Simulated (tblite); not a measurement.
**Geometry relaxation of C2H8OSi**

C2H8OSi, SMILES CO[SiH2]C, computed with GFN2-xTB geometry optimisation, gas phase (tblite 0.8.0).

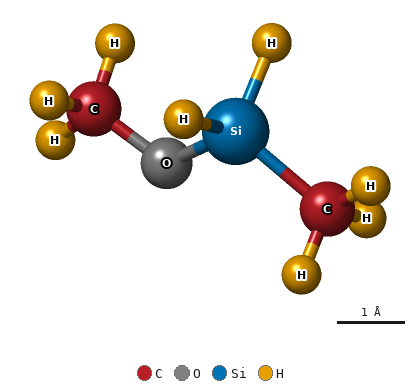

*The input geometry (ball-and-stick view, seen at a tilt).*

## Input
```
{"job": {"xc": "GFN2-xTB", "basis": "xTB", "kind": "relax"}, "charge": 0, "multiplicity": 1}
C     -2.103700    -0.400800    -0.125400
O     -0.744000    -0.655500    -0.376200
Si     0.395600     0.409100     0.234200
C      2.123800    -0.057600    -0.174200
H     -2.699100    -1.201200    -0.578300
H     -2.427400     0.549400    -0.581600
H     -2.332700    -0.391000     0.945200
H      0.096000     1.758600    -0.324700
H      0.213000     0.496400     1.701900
H      2.279500    -0.118100    -1.242700
H      2.833000     0.658300     0.239400
H      2.367400    -1.048100     0.256400
```

The first line tells a small driver script what to run in tblite; the rest is the geometry in Å.

Hardware: 1 CPU thread, shared host.

Run as:
```bash
OMP_NUM_THREADS=1 python <driver script> task.json out
```

## Log
```
step      E/eV     max force
  0    -386.09115    1.891
  1    -386.15759    0.557
  2    -386.16945    0.312
  3    -386.18024    0.321
  4    -386.18548    0.245
  5    -386.19141    0.165
  6    -386.19521    0.150
  7    -386.19862    0.144
  8    -386.20148    0.120
  9    -386.20421    0.134
 10    -386.20684    0.127
 11    -386.20997    0.158
 12    -386.21423    0.237
 13    -386.22008    0.260
 14    -386.22713    0.245
 15    -386.23432    0.262
 16    -386.24097    0.252
 17    -386.24599    0.205
 18    -386.24861    0.110
 19    -386.24978    0.082
 20    -386.25038    0.055
 21    -386.25082    0.053
 22    -386.25115    0.040
 23    -386.25137    0.032
 24    -386.25137    0.032
 25    -386.25145    0.026
 26    -386.25168    0.032
 27    -386.25172    0.027
 28    -386.25183    0.023
 29    -386.25189    0.019
 30    -386.25192    0.012
 31    -386.25193    0.010
 32    -386.25194    0.007
 33    -386.25194    0.005
 34    -386.25195    0.004
 35    -386.25195    0.004
```

## Trajectory as extended XYZ (Å, eV, eV/Å), 12 frames, from step=0 to step=35
```
12
Properties=species:S:1:pos:R:3:forces:R:3 step=0 energy=-386.09115
C    -2.1037   -0.4008   -0.1254   -0.1850  -0.1880  -0.3410
O    -0.7440   -0.6555   -0.3762    0.4680   0.8440   0.5780
Si    0.3956    0.4091    0.2342   -1.8510   0.3670   0.1280
C     2.1238   -0.0576   -0.1742    1.0330  -1.0610   0.0580
H    -2.6991   -1.2012   -0.5783    0.1920   0.0000  -0.0280
H    -2.4274    0.5494   -0.5816    0.1910  -0.2020   0.2420
H    -2.3327   -0.3910    0.9452    0.1630   0.1400  -0.0920
H     0.0960    1.7586   -0.3247    0.0400  -0.2590   0.1030
H     0.2130    0.4964    1.7019    0.0110  -0.0450  -0.1610
H     2.2795   -0.1181   -1.2427    0.1350  -0.0220  -0.1050
H     2.8330    0.6583    0.2394   -0.1920  -0.0940  -0.0880
H     2.3674   -1.0481    0.2564   -0.0060   0.5190  -0.2940
12
Properties=species:S:1:pos:R:3:forces:R:3 step=3 energy=-386.18024
C    -2.1062   -0.4083   -0.1335   -0.0380  -0.0020   0.0290
O    -0.7403   -0.6214   -0.3516   -0.0060   0.0030   0.0160
Si    0.3554    0.4282    0.2412    0.2960   0.0840   0.0900
C     2.1294   -0.0805   -0.1759   -0.1890   0.0020  -0.0540
H    -2.6881   -1.2089   -0.5853    0.1340  -0.1300  -0.1020
H    -2.4188    0.5415   -0.5705   -0.0300   0.0360   0.0010
H    -2.3240   -0.3834    0.9363   -0.0150   0.0250   0.0190
H     0.0952    1.7522   -0.3215   -0.0570   0.1720  -0.0380
H     0.2111    0.4953    1.6983   -0.0420   0.0330   0.1100
H     2.2894   -0.1220   -1.2480    0.0470  -0.0630   0.0130
H     2.8222    0.6519    0.2351   -0.1590  -0.0880  -0.0430
H     2.3759   -1.0451    0.2494    0.0600  -0.0730  -0.0400
12
Properties=species:S:1:pos:R:3:forces:R:3 step=6 energy=-386.19521
C    -2.1080   -0.4117   -0.1344    0.0740   0.0380   0.0070
O    -0.7372   -0.6016   -0.3362    0.0960  -0.0320  -0.0340
Si    0.3637    0.4474    0.2533   -0.0780   0.0070  -0.0070
C     2.1128   -0.0931   -0.1836    0.1290  -0.0740  -0.0170
H    -2.6646   -1.2272   -0.6003    0.1380   0.0310   0.0170
H    -2.4197    0.5411   -0.5659   -0.0960  -0.0080  -0.0680
H    -2.3234   -0.3781    0.9344   -0.1120  -0.0740   0.0440
H     0.0887    1.7692   -0.3232    0.0100   0.0920   0.0350
H     0.2056    0.4998    1.7108    0.0100   0.0760   0.0850
H     2.2984   -0.1323   -1.2508   -0.0780  -0.0510  -0.0440
H     2.7989    0.6397    0.2288   -0.0070   0.0260   0.0180
H     2.3859   -1.0539    0.2410   -0.0860  -0.0300  -0.0360
12
Properties=species:S:1:pos:R:3:forces:R:3 step=9 energy=-386.20421
C    -2.0996   -0.4090   -0.1331    0.0120  -0.0180  -0.0080
O    -0.7262   -0.5928   -0.3307   -0.0420   0.0880   0.0480
Si    0.3664    0.4615    0.2614   -0.0050   0.0400   0.0200
C     2.1112   -0.1054   -0.1904   -0.0750   0.0650   0.0240
H    -2.6305   -1.2350   -0.6076    0.0350   0.0120   0.0140
H    -2.4322    0.5377   -0.5717    0.0190  -0.0890  -0.0020
H    -2.3373   -0.3853    0.9359    0.0020  -0.0490  -0.0930
H     0.0867    1.7916   -0.3177    0.0570  -0.0620   0.1040
H     0.2041    0.5143    1.7279    0.0440   0.0750  -0.0870
H     2.2928   -0.1463   -1.2588   -0.0790  -0.0140  -0.0110
H     2.7853    0.6347    0.2266    0.1080  -0.0170  -0.0150
H     2.3805   -1.0667    0.2320   -0.0770  -0.0320   0.0060
12
Properties=species:S:1:pos:R:3:forces:R:3 step=12 energy=-386.21423
C    -2.0885   -0.4098   -0.1342   -0.0950  -0.0830  -0.0460
O    -0.7166   -0.5685   -0.3171    0.0160   0.0080   0.0130
Si    0.3687    0.4836    0.2743    0.1590  -0.0040   0.0310
C     2.1018   -0.1104   -0.1937   -0.0300   0.0180   0.0080
H    -2.5858   -1.2445   -0.6149   -0.1190  -0.1750  -0.1060
H    -2.4451    0.5197   -0.5814    0.0330   0.0560  -0.0130
H    -2.3547   -0.4040    0.9245    0.0550   0.0190   0.0470
H     0.0957    1.8099   -0.2916    0.0320   0.0850   0.0170
H     0.2116    0.5473    1.7343    0.0400   0.0570   0.0300
H     2.2680   -0.1643   -1.2677   -0.0720   0.0580   0.1050
H     2.7905    0.6236    0.2198    0.0620  -0.1460  -0.0980
H     2.3555   -1.0833    0.2216   -0.0810   0.1070   0.0120
12
Properties=species:S:1:pos:R:3:forces:R:3 step=15 energy=-386.23432
C    -2.0793   -0.4298   -0.1473   -0.0230  -0.0740  -0.0530
O    -0.6954   -0.5075   -0.2804   -0.0240  -0.1250  -0.0430
Si    0.3917    0.5376    0.3098   -0.1790   0.0410   0.0010
C     2.0750   -0.1193   -0.1992    0.1150  -0.0660  -0.0080
H    -2.5043   -1.2970   -0.6507   -0.0830  -0.0210  -0.0370
H    -2.4667    0.4838   -0.6044    0.0080  -0.0010  -0.0100
H    -2.3824   -0.4438    0.9022    0.0530   0.0130   0.0240
H     0.1252    1.8680   -0.2272    0.0290   0.2210  -0.1100
H     0.2385    0.6350    1.7567    0.0500  -0.0050   0.2570
H     2.1965   -0.1934   -1.2735   -0.0250   0.1030  -0.0630
H     2.8198    0.5704    0.1849    0.0920  -0.0860  -0.0660
H     2.2825   -1.1047    0.2031   -0.0120   0.0000   0.1080
12
Properties=species:S:1:pos:R:3:forces:R:3 step=19 energy=-386.24978
C    -2.0771   -0.4504   -0.1605    0.0500   0.0120   0.0110
O    -0.6869   -0.4889   -0.2654    0.0310   0.0200   0.0140
Si    0.3880    0.5735    0.3318    0.0180   0.0370   0.0260
C     2.0634   -0.1240   -0.2003   -0.0780   0.0230   0.0130
H    -2.4779   -1.3271   -0.6739   -0.0030   0.0610   0.0280
H    -2.4752    0.4588   -0.6194   -0.0060  -0.0430  -0.0190
H    -2.3882   -0.4671    0.8878    0.0000  -0.0290  -0.0250
H     0.1495    1.9230   -0.2035    0.0080  -0.0230  -0.0410
H     0.2639    0.6830    1.7944    0.0150  -0.0490  -0.0160
H     2.1487   -0.1931   -1.2807   -0.0110   0.0010   0.0210
H     2.8570    0.5261    0.1544   -0.0210  -0.0180  -0.0060
H     2.2360   -1.1144    0.2093   -0.0030   0.0100  -0.0050
12
Properties=species:S:1:pos:R:3:forces:R:3 step=22 energy=-386.25115
C    -2.0707   -0.4511   -0.1608   -0.0100   0.0010  -0.0010
O    -0.6815   -0.4820   -0.2605    0.0010   0.0150   0.0060
Si    0.3883    0.5839    0.3380    0.0240  -0.0070  -0.0070
C     2.0552   -0.1245   -0.2000    0.0280  -0.0010   0.0030
H    -2.4696   -1.3259   -0.6749    0.0090  -0.0240  -0.0120
H    -2.4779    0.4508   -0.6238    0.0150   0.0210  -0.0110
H    -2.3903   -0.4739    0.8836    0.0140  -0.0020   0.0230
H     0.1530    1.9296   -0.2045    0.0020  -0.0030  -0.0280
H     0.2684    0.6850    1.7995    0.0080  -0.0260   0.0090
H     2.1406   -0.1950   -1.2805   -0.0350   0.0040   0.0190
H     2.8566    0.5184    0.1500   -0.0210   0.0020   0.0040
H     2.2290   -1.1161    0.2080   -0.0340   0.0200  -0.0030
12
Properties=species:S:1:pos:R:3:forces:R:3 step=25 energy=-386.25145
C    -2.0698   -0.4518   -0.1613   -0.0100   0.0000   0.0000
O    -0.6802   -0.4790   -0.2587   -0.0080   0.0040   0.0000
Si    0.3897    0.5867    0.3396    0.0020  -0.0020  -0.0030
C     2.0540   -0.1244   -0.1998    0.0100   0.0020   0.0010
H    -2.4665   -1.3275   -0.6762    0.0190  -0.0160  -0.0080
H    -2.4780    0.4492   -0.6256    0.0140   0.0170  -0.0020
H    -2.3904   -0.4762    0.8830    0.0130   0.0040   0.0120
H     0.1547    1.9318   -0.2046    0.0030  -0.0040  -0.0230
H     0.2704    0.6861    1.8013    0.0070  -0.0210   0.0080
H     2.1358   -0.1955   -1.2799   -0.0260   0.0030  -0.0040
H     2.8572    0.5159    0.1485   -0.0010   0.0160   0.0110
H     2.2243   -1.1160    0.2077   -0.0240  -0.0040   0.0070
12
Properties=species:S:1:pos:R:3:forces:R:3 step=28 energy=-386.25183
C    -2.0704   -0.4515   -0.1613    0.0230   0.0030   0.0000
O    -0.6807   -0.4781   -0.2586    0.0140  -0.0020  -0.0010
Si    0.3899    0.5868    0.3397   -0.0120   0.0090   0.0030
C     2.0539   -0.1235   -0.1991   -0.0050  -0.0010   0.0010
H    -2.4628   -1.3293   -0.6770   -0.0020   0.0110   0.0050
H    -2.4755    0.4513   -0.6255   -0.0050  -0.0080   0.0020
H    -2.3881   -0.4755    0.8842   -0.0040  -0.0010  -0.0050
H     0.1555    1.9304   -0.2094    0.0020  -0.0050  -0.0070
H     0.2722    0.6814    1.8020    0.0030  -0.0080   0.0010
H     2.1309   -0.1947   -1.2798   -0.0020   0.0040   0.0120
H     2.8566    0.5180    0.1500   -0.0100  -0.0140  -0.0080
H     2.2198   -1.1160    0.2088   -0.0030   0.0130  -0.0020
12
Properties=species:S:1:pos:R:3:forces:R:3 step=31 energy=-386.25193
C    -2.0686   -0.4512   -0.1612    0.0010  -0.0010   0.0000
O    -0.6793   -0.4780   -0.2588    0.0040  -0.0060  -0.0020
Si    0.3892    0.5877    0.3402    0.0000   0.0030   0.0000
C     2.0523   -0.1229   -0.1985    0.0010  -0.0020  -0.0010
H    -2.4616   -1.3285   -0.6766   -0.0030   0.0010  -0.0010
H    -2.4750    0.4511   -0.6252    0.0000   0.0000  -0.0020
H    -2.3875   -0.4754    0.8838    0.0020   0.0000   0.0020
H     0.1560    1.9293   -0.2121   -0.0030   0.0080  -0.0030
H     0.2732    0.6787    1.8023   -0.0020   0.0010   0.0100
H     2.1289   -0.1940   -1.2788   -0.0010   0.0020  -0.0030
H     2.8556    0.5174    0.1498    0.0010  -0.0020  -0.0010
H     2.2179   -1.1150    0.2092   -0.0020  -0.0030   0.0030
12
Properties=species:S:1:pos:R:3:forces:R:3 step=35 energy=-386.25195
C    -2.0682   -0.4513   -0.1613    0.0020  -0.0010  -0.0010
O    -0.6787   -0.4785   -0.2590    0.0000   0.0030   0.0020
Si    0.3891    0.5882    0.3405   -0.0010   0.0010   0.0000
C     2.0521   -0.1230   -0.1986   -0.0010   0.0000   0.0000
H    -2.4618   -1.3283   -0.6768    0.0000  -0.0010   0.0000
H    -2.4747    0.4509   -0.6253    0.0030   0.0000   0.0000
H    -2.3869   -0.4754    0.8839    0.0030   0.0000  -0.0010
H     0.1556    1.9301   -0.2126   -0.0020  -0.0020   0.0030
H     0.2731    0.6785    1.8032   -0.0010   0.0020  -0.0030
H     2.1284   -0.1938   -1.2791   -0.0010  -0.0010   0.0020
H     2.8558    0.5171    0.1496    0.0010  -0.0020  -0.0010
H     2.2173   -1.1151    0.2095   -0.0020   0.0010  -0.0020
```

## Results in brief

```csv
quantity,value
outcome,converged
total energy,−386.2519 eV
peak memory,0.18 GiB
```

Time and hardware: the GFN2-xTB geometry optimisation behind this (12 atoms in its input) took 0.17 s (wall time) on one thread of Arm Neoverse V1. The machine was shared with other jobs, which can slow a run.
